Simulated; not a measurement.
**C2H4Al: geometry relaxation**

- system: C2H4Al, multiplicity 2
- method: wB97X-V/def2-SVP, UKS

Figures and captions count atoms from 1; the log counts them from 0 in places.

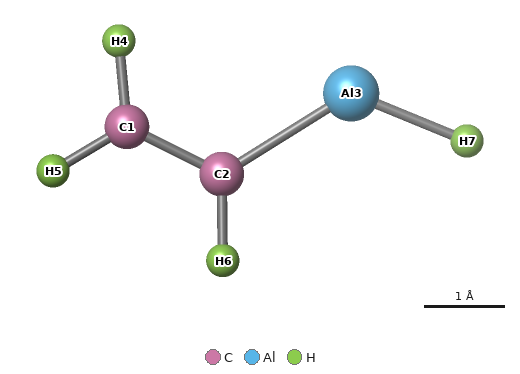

Fig. 1: The starting structure (ball-and-stick view, seen on its broad side; atoms are numbered from 1 in the order of the input). Sticks mark near contacts.

Key numbers

```csv
quantity,value
outcome,converged
total energy,−320.758518 hartree
basis functions,66
largest force,0.009 eV/Å
⟨S²⟩,0.752
SCF solution under orbital rotations,stable
dipole moment,0.84 D
hardware,"1 thread of Arm Neoverse V1, 24 GiB of memory available, shared host"
wall time,68 s
peak memory,0.25 GiB
```

Input
```yaml
crystal:
  periodic: [false, false, false]
  atoms:
    - {symbol: C, position_ang: [-0.360500, 1.303800, -0.310600]}
    - {symbol: C, position_ang: [0.455600, 0.478900, 0.350300]}
    - {symbol: Al, position_ang: [0.279600, -1.437300, 0.212700]}
    - {symbol: H, position_ang: [-1.156200, 0.930300, -0.951000]}
    - {symbol: H, position_ang: [-0.276800, 2.387000, -0.246600]}
    - {symbol: H, position_ang: [1.226800, 0.936000, 0.970800]}
    - {symbol: H, position_ang: [1.187800, -2.499800, 0.941600]}
basis:
  gaussian: {orbitals: def2-SVP}
magnetization: {spin_polarized: true, initial_magnetization: 1}
relax: {}
total_charge: 0
hamiltonian: {xc: {name: wB97X-V}}
```

Launched with:
```bash
dft run job.yaml --threads 1 --pin off --max-ram 3480MiB --events-out events.jsonl --progress --plain --runs-dir runs
```

Log
```
The last accepted step is kept in runs//last_step.txt (removed where the run ends without a failure and the disk answers)
Functional definition: wB97X-V
  name "wB97X-V"
  parameter omega = 0.3/bohr
  parameter cx = 0.167
  parameter cx1 = 0.603
  parameter cx2 = 1.194
  parameter css0 = 0.556
  parameter css1 = -0.257
  parameter cos0 = 1.219
  parameter cos1 = -1.850
  parameter b = 6.0
  parameter c = 0.01
  exchange = spin_sum(e_x_unif_sr(omega)*poly(b97_u_x, 1 - cx, cx1, cx2)) + cx*exact_x_sr(omega) + exact_x_lr(omega)
  correlation = spin_sum(e_c_pw_same_spin*poly(b97_u_same, css0, css1))
      + integral(e_c_pw_opposite_spin*poly(b97_u_opposite, cos0, cos1)) + vv10(b, c)
722 factors; integrals over basis functions are off by at most 4.0e-4 eV
242 factors; integrals over basis functions are off by at most 1.0e-6 eV
mean field evaluation 1: about -8718.1498 eV, gradient 3.3e1 eV
mean field evaluation 2: about -8708.8752 eV, gradient 5.2e1 eV
mean field evaluation 4: about -8728.1631 eV, gradient 1.8e0 eV
mean field evaluation 8: about -8728.2385 eV, gradient 1.4e-1 eV
mean field evaluation 16: about -8728.2402 eV, gradient 8.2e-4 eV
mean field -8728.24018479 eV, -320.7569105775 hartree, gradient 7.0e-5 eV, S^2 0.751351; 0 other end points of the search recorded, 0 dependent functions left out
the calculation of the forces begins
reference -8728.24018416 eV, -320.7569105543 hartree; 15, 14 occupied and 51, 52 virtual orbitals, 722 factors
relax step   1: F+E_penalty+E_count = -8728.24018479 eV  Δ(F+E_penalty+E_count) = +0.000e0 eV  max|allowed force component| = 5.061e-1 eV/Å  Δτ_max = 0.0000 Å  (36 SCF iters, accepted)
these checks for a lower state are left out or cut short: starts, cluster_reference, orbital_swaps, neighbouring_geometries, increment
722 factors; integrals over basis functions are off by at most 4.2e-4 eV
242 factors; integrals over basis functions are off by at most 1.0e-6 eV
mean field -8728.28002645 eV, -320.7583747315 hartree, gradient 4.7e-5 eV, S^2 0.751597; 0 other end points of the search recorded, 0 dependent functions left out
the calculation of the forces begins
reference -8728.28002577 eV, -320.7583747064 hartree; 15, 14 occupied and 51, 52 virtual orbitals, 722 factors
relax step   2: F+E_penalty+E_count = -8728.28002645 eV  Δ(F+E_penalty+E_count) = -3.984e-2 eV  max|allowed force component| = 2.112e-1 eV/Å  Δτ_max = 0.0689 Å  (37 SCF iters, accepted)
these checks for a lower state are left out or cut short: starts, cluster_reference, orbital_swaps, neighbouring_geometries, increment
722 factors; integrals over basis functions are off by at most 4.3e-4 eV
242 factors; integrals over basis functions are off by at most 1.0e-6 eV
mean field evaluation 32: about -8728.2831 eV, gradient 4.8e-5 eV
mean field -8728.28306210 eV, -320.7584862893 hartree, gradient 4.8e-5 eV, S^2 0.751642; 0 other end points of the search recorded, 0 dependent functions left out
the calculation of the forces begins
reference -8728.28306141 eV, -320.7584862639 hartree; 15, 14 occupied and 51, 52 virtual orbitals, 722 factors
relax step   3: F+E_penalty+E_count = -8728.28306210 eV  Δ(F+E_penalty+E_count) = -3.036e-3 eV  max|allowed force component| = 6.123e-2 eV/Å  Δτ_max = 0.0168 Å  (38 SCF iters, accepted)
these checks for a lower state are left out or cut short: starts, cluster_reference, orbital_swaps, neighbouring_geometries, increment
722 factors; integrals over basis functions are off by at most 4.3e-4 eV
242 factors; integrals over basis functions are off by at most 1.0e-6 eV
mean field -8728.28330449 eV, -320.7584951972 hartree, gradient 1.7e-5 eV, S^2 0.751640; 0 other end points of the search recorded, 0 dependent functions left out
the calculation of the forces begins
reference -8728.28330380 eV, -320.7584951719 hartree; 15, 14 occupied and 51, 52 virtual orbitals, 722 factors
relax step   4: F+E_penalty+E_count = -8728.28330449 eV  Δ(F+E_penalty+E_count) = -2.424e-4 eV  max|allowed force component| = 4.733e-2 eV/Å  Δτ_max = 0.0069 Å  (32 SCF iters, accepted)
these checks for a lower state are left out or cut short: starts, cluster_reference, orbital_swaps, neighbouring_geometries, increment
722 factors; integrals over basis functions are off by at most 4.3e-4 eV
242 factors; integrals over basis functions are off by at most 9.9e-7 eV
mean field -8728.28349859 eV, -320.7585023302 hartree, gradient 4.8e-5 eV, S^2 0.751653; 0 other end points of the search recorded, 0 dependent functions left out
the calculation of the forces begins
reference -8728.28349790 eV, -320.7585023049 hartree; 15, 14 occupied and 51, 52 virtual orbitals, 722 factors
relax step   5: F+E_penalty+E_count = -8728.28349859 eV  Δ(F+E_penalty+E_count) = -1.941e-4 eV  max|allowed force component| = 6.287e-2 eV/Å  Δτ_max = 0.0149 Å  (35 SCF iters, accepted)
these checks for a lower state are left out or cut short: starts, cluster_reference, orbital_swaps, neighbouring_geometries, increment
722 factors; integrals over basis functions are off by at most 4.3e-4 eV
242 factors; integrals over basis functions are off by at most 9.8e-7 eV
mean field -8728.28392610 eV, -320.7585180408 hartree, gradient 2.5e-5 eV, S^2 0.751653; 0 other end points of the search recorded, 0 dependent functions left out
the calculation of the forces begins
reference -8728.28392541 eV, -320.7585180156 hartree; 15, 14 occupied and 51, 52 virtual orbitals, 722 factors
relax step   6: F+E_penalty+E_count = -8728.28392610 eV  Δ(F+E_penalty+E_count) = -4.275e-4 eV  max|allowed force component| = 7.039e-3 eV/Å  Δτ_max = 0.0070 Å  (33 SCF iters, accepted)
722 factors; integrals over basis functions are off by at most 4.3e-4 eV
242 factors; integrals over basis functions are off by at most 9.8e-7 eV
mean field evaluation 64: about -8728.2839 eV, gradient 1.2e-3 eV
```

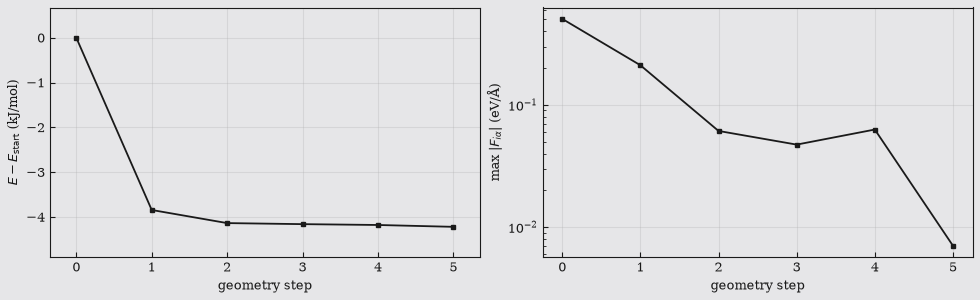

Fig. 2: Progress of the relaxation, step by step (the first geometry is step 0 here and step 1 in the log).

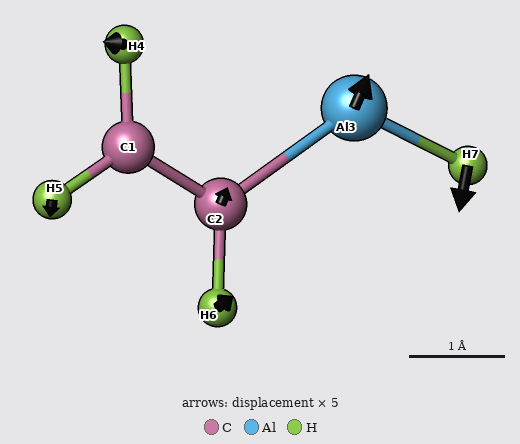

Fig. 3: The starting structure with the displacements as black arrows, magnified 5 times (ball-and-stick view, seen at a tilt). The two geometries are laid on each other by the best rigid fit. The energy falls by 4.22 kJ/mol in 5 geometry steps. Largest force component: 0.51 eV/Å at the start, 0.007 eV/Å at the end. The atom that moves furthest after the best rigid fit is H7 (0.10 Å). Largest moves by element: H 0.10 Å, Al 0.08 Å, C 0.04 Å. Distances before and after: C2–Al3 1.929 → 1.964 Å, Al3–H7 1.576 → 1.605 Å, C1–H4 1.088 → 1.099 Å, C1–C2 1.335 → 1.344 Å. Among the angles that change: C2–Al3–H7 125.7° → 118.7°. (Atoms are counted from 1 in the order of the input.)

```
mean field -8728.28392610 eV, -320.7585180408 hartree, gradient 2.5e-5 eV, S^2 0.751653; 1 other end points of the search recorded, 0 dependent functions left out
the calculation of the forces begins
reference -8728.28392541 eV, -320.7585180156 hartree; 15, 14 occupied and 51, 52 virtual orbitals, 722 factors
Total energy: -8728.28392541 eV, -320.7585180156 hartree
Atom 0 at    -0.363678     1.315834    -0.312892 Å, force    -0.007039     0.000546    -0.006288 eV/Å
Atom 1 at     0.435682     0.449174     0.333271 Å, force     0.003824    -0.000614     0.002871 eV/Å
Atom 2 at     0.240020    -1.498695     0.179483 Å, force    -0.000827     0.003387    -0.000809 eV/Å
Atom 3 at    -1.178375     0.978161    -0.968856 Å, force    -0.002886     0.001480    -0.001893 eV/Å
Atom 4 at    -0.251670     2.406075    -0.225120 Å, force     0.002488    -0.002354     0.002172 eV/Å
Atom 5 at     1.223008     0.890313     0.966761 Å, force     0.003050    -0.001735     0.002694 eV/Å
Atom 6 at     1.251313    -2.441962     0.994553 Å, force     0.001390    -0.000711     0.001253 eV/Å
Dipole moment:    -0.077067     0.143187    -0.062314 e Å
```

Trajectory as extended XYZ (Å, eV, eV/Å), 6 frames, from step=1 to step=6
```
7
Properties=species:S:1:pos:R:3:forces:R:3 step=1 energy=-8728.24019
C    -0.3605    1.3038   -0.3106   -0.0684   0.1241  -0.0545
C     0.4556    0.4789    0.3503    0.2746  -0.1461   0.2208
Al    0.2796   -1.4373    0.2127   -0.5061  -0.4169  -0.4049
H    -1.1562    0.9303   -0.9510   -0.3112  -0.1206  -0.2509
H    -0.2768    2.3870   -0.2466    0.0203   0.3995   0.0151
H     1.2268    0.9360    0.9708    0.2765   0.2609   0.2221
H     1.1878   -2.4998    0.9416    0.3145  -0.1008   0.2524
7
Properties=species:S:1:pos:R:3:forces:R:3 step=2 energy=-8728.28003
C    -0.3593    1.3050   -0.3094    0.0355   0.0354   0.0249
C     0.4530    0.4603    0.3478   -0.0367   0.0586  -0.0279
Al    0.2347   -1.4695    0.1767    0.0042  -0.2112   0.0030
H    -1.1654    0.9433   -0.9587   -0.0767  -0.0078  -0.0601
H    -0.2646    2.3952   -0.2363   -0.0024   0.1016  -0.0013
H     1.2330    0.9146    0.9755    0.0643   0.0336   0.0515
H     1.2248   -2.4501    0.9716    0.0117  -0.0103   0.0099
7
Properties=species:S:1:pos:R:3:forces:R:3 step=3 energy=-8728.28306
C    -0.3609    1.3116   -0.3121    0.0276  -0.0190   0.0413
C     0.4476    0.4585    0.3435   -0.0612   0.0367  -0.0545
Al    0.2382   -1.4857    0.1791    0.0242  -0.0383   0.0192
H    -1.1726    0.9576   -0.9636    0.0062   0.0122  -0.0020
H    -0.2622    2.4040   -0.2340    0.0049  -0.0049  -0.0021
H     1.2305    0.9109    0.9737    0.0070  -0.0072   0.0047
H     1.2357   -2.4580    0.9807   -0.0087   0.0205  -0.0066
7
Properties=species:S:1:pos:R:3:forces:R:3 step=4 energy=-8728.28330
C    -0.3615    1.3115   -0.3125    0.0094  -0.0155   0.0249
C     0.4444    0.4551    0.3408   -0.0368   0.0435  -0.0340
Al    0.2388   -1.4886    0.1795    0.0182  -0.0473   0.0145
H    -1.1744    0.9636   -0.9651   -0.0026   0.0042  -0.0088
H    -0.2569    2.4022   -0.2299   -0.0022   0.0224  -0.0071
H     1.2264    0.9095    0.9704    0.0203  -0.0222   0.0151
H     1.2396   -2.4544    0.9839   -0.0062   0.0149  -0.0046
7
Properties=species:S:1:pos:R:3:forces:R:3 step=5 energy=-8728.28350
C    -0.3672    1.3144   -0.3081    0.0629  -0.0074  -0.0613
C     0.4376    0.4504    0.3362   -0.0369   0.0207  -0.0040
Al    0.2393   -1.4975    0.1798    0.0097   0.0086   0.0078
H    -1.1763    0.9754   -0.9711   -0.0117   0.0009   0.0338
H    -0.2508    2.4049   -0.2276   -0.0206  -0.0052   0.0197
H     1.2245    0.8971    0.9666   -0.0019  -0.0193   0.0052
H     1.2492   -2.4458    0.9914   -0.0016   0.0019  -0.0013
7
Properties=species:S:1:pos:R:3:forces:R:3 step=6 energy=-8728.28393
C    -0.3637    1.3158   -0.3129   -0.0070   0.0005  -0.0063
C     0.4357    0.4492    0.3333    0.0038  -0.0006   0.0029
Al    0.2400   -1.4987    0.1795   -0.0008   0.0034  -0.0008
H    -1.1784    0.9782   -0.9689   -0.0029   0.0015  -0.0019
H    -0.2517    2.4061   -0.2251    0.0025  -0.0024   0.0022
H     1.2230    0.8903    0.9668    0.0031  -0.0017   0.0027
H     1.2513   -2.4420    0.9946    0.0014  -0.0007   0.0013
```

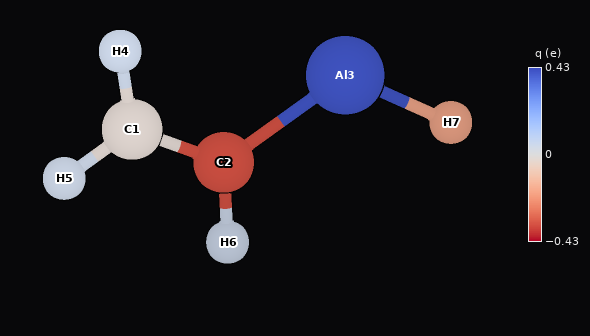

Fig. 4: Mulliken charges, as the colour of each atom (ball-and-stick view, seen at a tilt; atoms are numbered from 1 in the order of the input). By element: C −0.35 to −0.02, Al +0.41 and H −0.18 to +0.05 e.
